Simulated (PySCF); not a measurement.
# chloroacetaldehyde dimethyl acetal (C₄H₉ClO₂): runs on many settings

Which settings matter for chloroacetaldehyde dimethyl acetal (C₄H₉ClO₂) (`COC(CCl)OC`), and how do bad ones show?

Computed with PySCF 2.14.0, with density-fitted response routines of our own, on a single molecule in the gas phase. Atoms count from 0, in the outputs and in this text.

**1. The molecule as given**

16 atoms, charge 0, multiplicity 1; geometry from: GFN2-xTB.

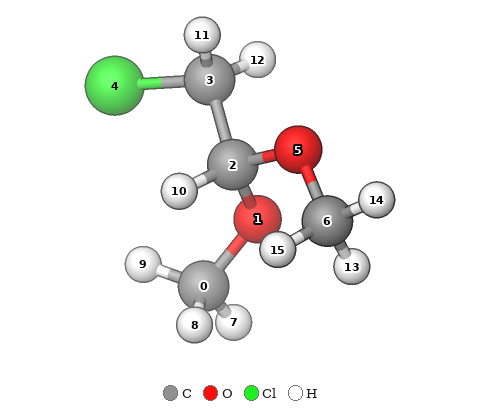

As it starts; carbon grey, oxygen red, chlorine green, hydrogen white, atoms numbered.

**2. Nuclear shieldings: PBE0/pcSseg-1**

Job settings and geometry (Å):

```
{"job": {"kind": "nmr", "xc": "PBE0", "basis": "pcSseg-1"}, "charge": 0, "multiplicity": 1}
C     -1.195542    -1.562764     0.319132
O     -0.551030    -0.683238    -0.576111
C     -0.061560     0.511079    -0.023253
C     -0.858088     1.716887    -0.527508
Cl    -2.473082     1.735419     0.190273
O      1.253543     0.737831    -0.431809
C      2.166663    -0.261643    -0.021762
H     -1.469398    -2.434616    -0.271313
H     -0.528028    -1.868638     1.133121
H     -2.098208    -1.111747     0.742735
H     -0.114260     0.458621     1.082902
H     -0.350445     2.638690    -0.248386
H     -0.965952     1.650612    -1.608930
H      1.907014    -1.231760    -0.452888
H      3.138824     0.056160    -0.389235
H      2.191948    -0.341950     1.071621
```

Method: GIAO PBE0/pcSseg-1 NMR shielding, non-relativistic, gas phase.

Started as:

```bash
> OMP_NUM_THREADS=1 python probes_run.py task.json out
```

This one command runs all jobs of the session in turn.

Log:

```text
coarse grid: 13720 points
cycle   1  E = -767.7507213932  dE =  8.055e-01  |g| = 7.216e-01  |ddm| = 3.341e+00
cycle   2  E = -767.6566823567  dE =  9.404e-02  |g| = 1.035e+00  |ddm| = 1.322e+00
cycle   3  E = -767.8448233225  dE = -1.881e-01  |g| = 6.705e-02  |ddm| = 8.348e-01
cycle   4  E = -767.8456100608  dE = -7.867e-04  |g| = 2.312e-02  |ddm| = 6.776e-02
cycle   5  E = -767.8457128845  dE = -1.028e-04  |g| = 6.837e-03  |ddm| = 2.200e-02
cycle   6  E = -767.8457213204  dE = -8.436e-06  |g| = 2.183e-03  |ddm| = 5.681e-03
final grid: 127344 points
cycle   7  E = -767.9085908961  dE = -3.314e-05  |g| = 1.410e-02  |ddm| = 2.567e-02
cycle   8  E = -767.9085584016  dE =  3.249e-05  |g| = 1.970e-02  |ddm| = 1.874e-02
cycle   9  E = -767.9086258475  dE = -6.745e-05  |g| = 1.408e-03  |ddm| = 1.173e-02
cycle  10  E = -767.9086262448  dE = -3.973e-07  |g| = 2.379e-04  |ddm| = 1.340e-03
cycle  11  E = -767.9086262558  dE = -1.098e-08  |g| = 8.215e-05  |ddm| = 2.273e-04
cycle  12  E = -767.9086262568  dE = -1.030e-09  |g| = 3.490e-05  |ddm| = 7.800e-05
cycle  13  E = -767.9086262570  dE = -2.069e-10  |g| = 5.404e-06  |ddm| = 2.799e-05
converged SCF energy = -767.9086262570

GIAO shielding tensors (ppm)
atom      isotropic    diamagn.    paramagn.     s11        s22        s33       span
  0 C      124.127     244.471    -120.345     94.542     95.599    182.240     87.698
  1 O      283.233     398.663    -115.430    229.789    259.699    360.210    130.421
  2 C       74.964     243.061    -168.098     57.804     78.586     88.501     30.697
  3 C      132.944     246.026    -113.082    108.418    134.833    155.580     47.162
  4 Cl     904.679    1146.137    -241.457    772.711    861.958   1079.369    306.658
  5 O      259.076     396.668    -137.592    210.477    252.796    313.953    103.476
  6 C      130.442     245.410    -114.968     96.332    111.503    183.492     87.159
  7 H       27.770      28.671      -0.901     24.210     24.843     34.257     10.047
  8 H       28.271      30.278      -2.007     23.953     26.614     34.245     10.292
  9 H       27.676      29.131      -1.455     22.056     27.940     33.032     10.976
 10 H       27.496      32.153      -4.657     25.423     28.275     28.790      3.367
 11 H       28.163      29.034      -0.872     21.713     28.958     33.817     12.103
 12 H       28.085      28.954      -0.870     23.216     27.924     33.113      9.898
 13 H       27.821      30.338      -2.517     23.516     26.620     33.327      9.811
 14 H       27.983      28.419      -0.436     23.743     25.725     34.482     10.739
 15 H       28.692      29.908      -1.216     25.401     25.983     34.691      9.289
```

Wall time 22 s (1 thread of Arm Neoverse V1, shared host); peak memory 0.76 GiB.

Shifts follow as δ = σ(reference) − σ, with reference shieldings (ppm) from runs at the same level and on the same kind of geometry: ¹H TMS 31.72, ¹³C TMS 186.9, ¹⁷O H2O 336.1, ³⁵Cl HCl 950. The references are single molecules in the gas phase, so shifts against H2O, NH3, PH3, H3PO4 or CFCl3 are not on the usual liquid scales and can be off by tens of ppm. Atoms listed in one row are averaged.

```
                    atoms                                    environment  σ (ppm)  δ (ppm)  δ scaled to CDCl3
                       C2                 sp3 carbon bearing two oxygens     75.0    112.0              107.4
                   C0, C6                      methyl carbon bonded to O    127.3     59.6               56.3
                       C3                           sp3 CH2 bonded to Cl    132.9     54.0               50.8
                      H10  hydrogen on an sp3 carbon bearing two oxygens    27.50     4.22               4.08
H7, H8, H9, H13, H14, H15        hydrogen on a methyl carbon bonded to O    28.04     3.68               3.58
                 H11, H12            hydrogen on an sp3 CH2 bonded to Cl    28.12     3.59               3.49
                   O1, O5                                   ether oxygen    271.2     64.9                  –
                      Cl4                           chlorine bonded to C      905       45                  –
```

The scaled column applies a straight-line fit of computed shieldings to shifts measured in CDCl3, with any fitted terms for Cl, Br or S neighbours (root-mean-square error 0.16 ppm for H, 1.9 ppm for C).

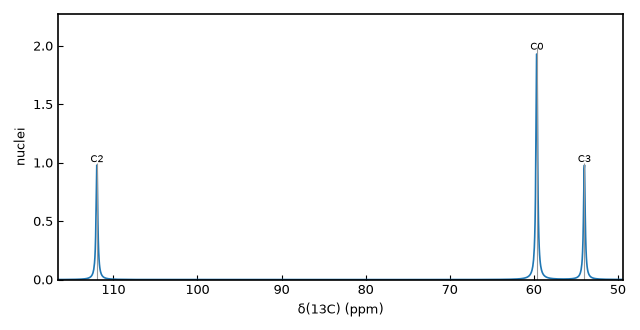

¹³C lines at the computed shifts, without couplings. Lines are broadened to a width of 0.23 ppm (Lorentzian).

The run also stored atomic charges by several schemes (e):

```
 atoms  Mulliken    IAO  Hirshfeld  ESP fit
C0, C6     -0.03  -0.21      -0.04    -0.19
O1, O5     -0.51  -0.40      -0.14    -0.35
    C2      0.33   0.28       0.10     0.55
    C3     -0.14  -0.26      -0.05    -0.53
   Cl4     -0.17  -0.11      -0.06    -0.10
```

Mulliken charges:

C0 -0.03; O1 -0.51; C2 0.33; C3 -0.14; Cl4 -0.17; O5 -0.51; C6 -0.03; H7 0.12; H8 0.09; H9 0.12; H10 0.08; H11 0.17; H12 0.17; H13 0.11; H14 0.12; H15 0.09

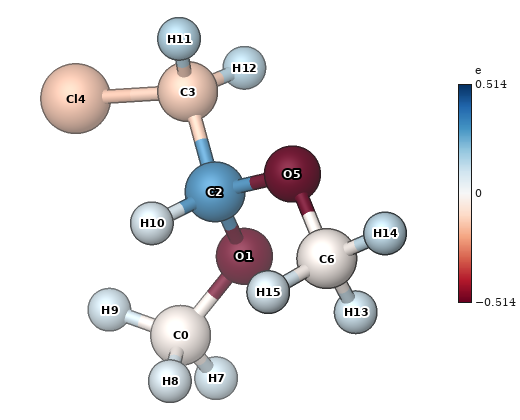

Mulliken charges, as colours on the atoms.

Mayer bond orders: C0–O1 0.91, O1–C2 0.92, C2–C3 0.98, C3–Cl4 0.97, C2–O5 0.98, O5–C6 0.91.

**3. TDDFT and polarisability: PBE0/def2-SVPD**

Same as in step 2 but for these lines:

```diff
@@ -1,2 +1,2 @@
-{"job": {"kind": "nmr", "xc": "PBE0", "basis": "pcSseg-1"}, "charge": 0, "multiplicity": 1}
+{"job": {"kind": "uv", "xc": "PBE0", "basis": "def2-SVPD", "nstates": 6, "ntriplets": 2}, "charge": 0, "multiplicity": 1}
 C     -1.195542    -1.562764     0.319132
```

Level: TDDFT PBE0/def2-SVPD, vertical, gas phase, core orbitals frozen in the response.

Log:

```text
coarse grid: 13720 points
cycle   1  E = -767.4293238935  dE =  7.401e-01  |g| = 6.786e-01  |ddm| = 5.639e+00
cycle   2  E = -767.3299374888  dE =  9.939e-02  |g| = 1.005e+00  |ddm| = 2.252e+00
cycle   3  E = -767.5177136710  dE = -1.878e-01  |g| = 6.556e-02  |ddm| = 1.269e+00
cycle   4  E = -767.5184738827  dE = -7.602e-04  |g| = 2.492e-02  |ddm| = 1.311e-01
cycle   5  E = -767.5186082866  dE = -1.344e-04  |g| = 7.644e-03  |ddm| = 5.012e-02
cycle   6  E = -767.5186206494  dE = -1.236e-05  |g| = 1.696e-03  |ddm| = 1.407e-02
cycle   7  E = -767.5186212800  dE = -6.307e-07  |g| = 5.051e-04  |ddm| = 3.857e-03
final grid: 127344 points
cycle   8  E = -767.6199930572  dE = -3.848e-05  |g| = 1.262e-02  |ddm| = 1.424e-01
cycle   9  E = -767.6199655821  dE =  2.748e-05  |g| = 1.771e-02  |ddm| = 4.192e-02
cycle  10  E = -767.6200242609  dE = -5.868e-05  |g| = 1.393e-03  |ddm| = 2.253e-02
cycle  11  E = -767.6200247180  dE = -4.571e-07  |g| = 1.743e-04  |ddm| = 2.164e-03
cycle  12  E = -767.6200247243  dE = -6.298e-09  |g| = 7.274e-05  |ddm| = 4.670e-04
cycle  13  E = -767.6200247255  dE = -1.226e-09  |g| = 2.615e-05  |ddm| = 1.903e-04
cycle  14  E = -767.6200247257  dE = -1.589e-10  |g| = 4.992e-06  |ddm| = 4.566e-05
converged SCF energy = -767.6200247257

Static polarisability (au): isotropic 73.468, principal 61.940 73.169 85.296

Singlet excitations
state   eV       nm        f      main configurations
  1   7.1230    174.1   0.00412   H->L 0.92
  2   7.3623    168.4   0.02364   H->L+1 0.88
  3   7.4699    166.0   0.00148   H-1->L 0.58, H-2->L 0.27
  4   7.6277    162.5   0.00219   H-2->L 0.54, H-1->L 0.21, H-1->L+1 0.10
  5   7.7845    159.3   0.01381   H-1->L+1 0.73
  6   8.0125    154.7   0.01546   H->L+2 0.80

Triplet excitations (Tamm-Dancoff, eV): 6.7154 6.8138
```

Run time: 40 s. Hardware: 1 thread of Arm Neoverse V1, shared host; peak memory 0.9 GiB.

Frontier orbitals and where they lie:

```
orbital     eV                        atoms
 HOMO−3  -8.89    Cl4 56 %, O1 16 %, C3 6 %
 HOMO−2  -8.60            Cl4 72 %, C3 13 %
 HOMO−1  -8.21   O5 40 %, Cl4 15 %, O1 12 %
   HOMO  -7.80     O1 39 %, O5 17 %, C0 9 %
   LUMO   0.58    Cl4 48 %, C3 18 %, O5 7 %
 LUMO+1   0.68   C6 15 %, C0 15 %, Cl4 12 %
 LUMO+2   1.28  Cl4 34 %, C3 15 %, H11 11 %
```

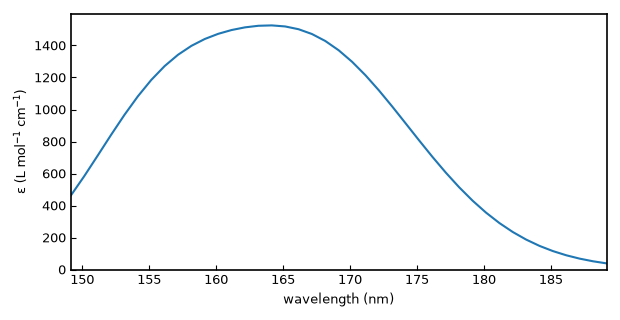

Absorption spectrum: each of the 6 states is a Gaussian band of 0.4 eV half-width at 1/e. Beyond the last state computed it falls off for lack of states.

Ground-state properties from the same run:

```
           property  computed
  dipole moment (D)      2.09
polarisability (Å³)     10.89
 HOMO–LUMO gap (eV)      8.37
      −ε(HOMO) (eV)      7.80
```

**4. Shielding tensors: B97-D/cc-pCVDZ**

Same as in step 3 but for these lines:

```diff
@@ -1,2 +1,2 @@
-{"job": {"kind": "uv", "xc": "PBE0", "basis": "def2-SVPD", "nstates": 6, "ntriplets": 2}, "charge": 0, "multiplicity": 1}
+{"job": {"kind": "nmr", "xc": "B97-D", "basis": "cc-pCVDZ", "pop": false, "scf": {"max_cycle": 84}}, "charge": 0, "multiplicity": 3}
 C     -1.195542    -1.562764     0.319132
```

Level: B97-D/cc-pCVDZ.

Log:

```text
KeyError: 'Element h (Z=1) not found in basis cc-pCVDZ version 0'
```

It took 0.02 s on 1 thread of Arm Neoverse V1, shared host.

Why it failed: The basis cc-pCVDZ has no functions for an element of the molecule, so the input was refused before any integral. Besides, the multiplicity was changed in this input. The remedy is to choose a basis that covers all elements, and undo the other change.

[end of part 1 of 2]
